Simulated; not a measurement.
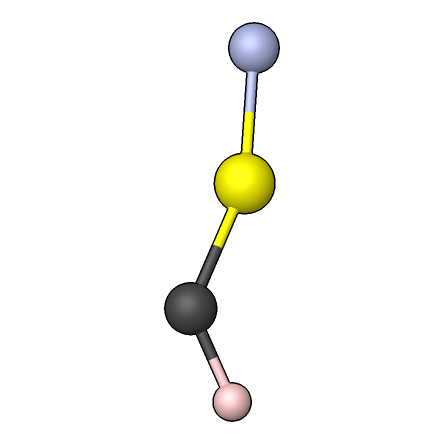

The picture shows a molecular structure as a ball-and-stick model. Colours: nitrogen light blue, carbon dark grey, sulfur yellow, hydrogen pink.

> Count the atoms of each element.

CHNS, 4 atoms: 1 carbon, 1 hydrogen, 1 nitrogen and 1 sulfur.

> How many bonds of each kind are drawn?

1 N–S, 1 C–S, 1 C–H. Sticks follow a distance rule.

The parts below concern this one geometry. Atoms keep their numbers from picture to picture. The geometry was computed by an optimisation with PBE0-D4/def2-TZVP. No frequency run is at hand to confirm it as a minimum.

**Shape**

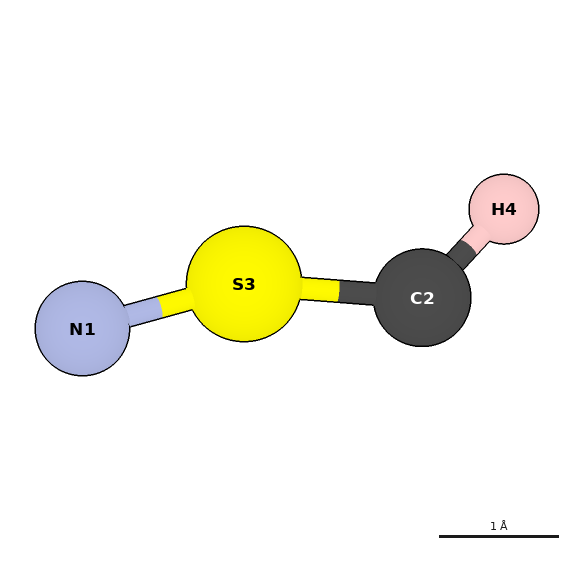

No frequency run is at hand to confirm it as a minimum.

Which atoms are bonded, and how long are the bonds?

```tsv
bond	length (Å)
N1–S3	1.460
C2–S3	1.523
C2–H4	1.080
```

**Electronic properties**

No frequency run is at hand to confirm it as a minimum. Level of theory: RKS PBE0-D4/def2-TZVPP.

> Estimate the HOMO energy (Kohn–Sham orbital).

−7.74 eV.

> What is the HOMO–LUMO gap?

4.52 eV.

**Charges**

The questions are on Mulliken charges. No frequency run is at hand to confirm it as a minimum. Level of theory: RKS PBE0-D4/def2-TZVP.

> Which atom carries the highest charge (most positive or least negative)?

S3 (0.43 e).

> And the lowest?

N1 (−0.35 e).

Give the Mulliken charges atom by atom.

```csv
atom,value (e)
N1,−0.35
C2,−0.29
S3,0.43
H4,0.21
```

**Dipole moment**

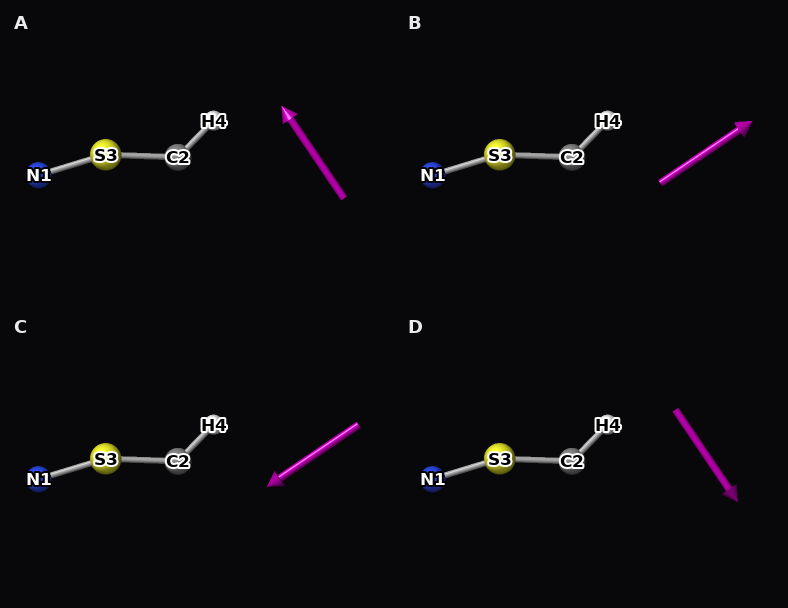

The same molecule four times, each with an arrow. No frequency run is at hand to confirm it as a minimum. Properties computed with RKS PBE0-D4/def2-TZVP.

> Which arrow points along the dipole moment, from the negative to the positive end?

B. The dipole moment is 2.69 D; it points from the side of N1 to the side of H4 (the outermost atoms at the two ends).

Mulliken values depend strongly on the basis set and can even reverse the polarity of a bond.

Wall-clock times with 4 atoms in the input: PBE0-D4/def2-TZVPP, 1.6 s; PBE0-D4/def2-TZVP, 14 s. They ran on 2 threads of Intel Xeon Platinum 8259CL. Launch command: `dft run in.yaml --threads 2 --pin off --events-out ev --progress --plain --max-ram 4352MiB`. The times give a sense of scale, and aren't a controlled comparison. The hosts were shared, so the times are rough. The program was a development build.
